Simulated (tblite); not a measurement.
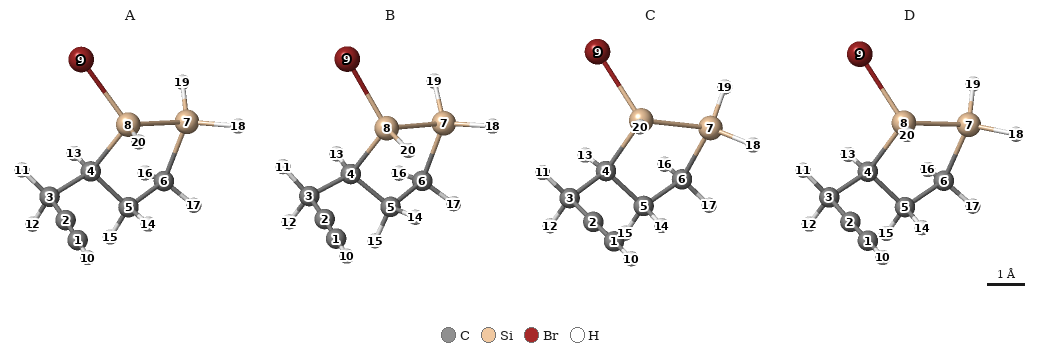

4 geometries from one relaxation of C6H11BrSi2, in shuffled order. The picture is a ball-and-stick view, seen from a free direction.

All numbers below come from tblite, GFN2-xTB geometry optimisation, gas phase. 

Order the frames from highest to lowest energy.

Answer. B, A, D, C. They are steps 0, 25, 55, 107, at +13.0 kcal/mol, +1.62 kcal/mol, +0.55 kcal/mol relative to the last. H20 moves most after the best rigid fit: 1.03 Å. By element the largest moves are H 1.03 Å, Br 0.78 Å, C 0.51 Å, Si 0.32 Å. Among the contacts that change: C4–C5 1.479 → 1.531 Å, C3–C4 1.491 → 1.534 Å, Si8–Br9 2.214 → 2.252 Å, Si7–Si8 2.277 → 2.313 Å. Among the angles between lasting bonds that change: Si7–Si8–H20 109.4° → 124.6°, Br9–Si8–H20 115.4° → 101.3°, Si8–Si7–H19 110.3° → 118.5°. Among other motions, torsion angles change about C4–Si8 by about 25°, Si7–Si8 by about 20°, C4–C5 by about 20°. The energy falls by 13.0 kcal/mol in 107 geometry steps.

Run time: the GFN2-xTB geometry optimisation behind this (20 atoms in its input) took 2.2 s (wall time) on one thread of Arm Neoverse N1, with a peak memory of 0.18 GiB. The host was shared with other jobs, which can slow a run.
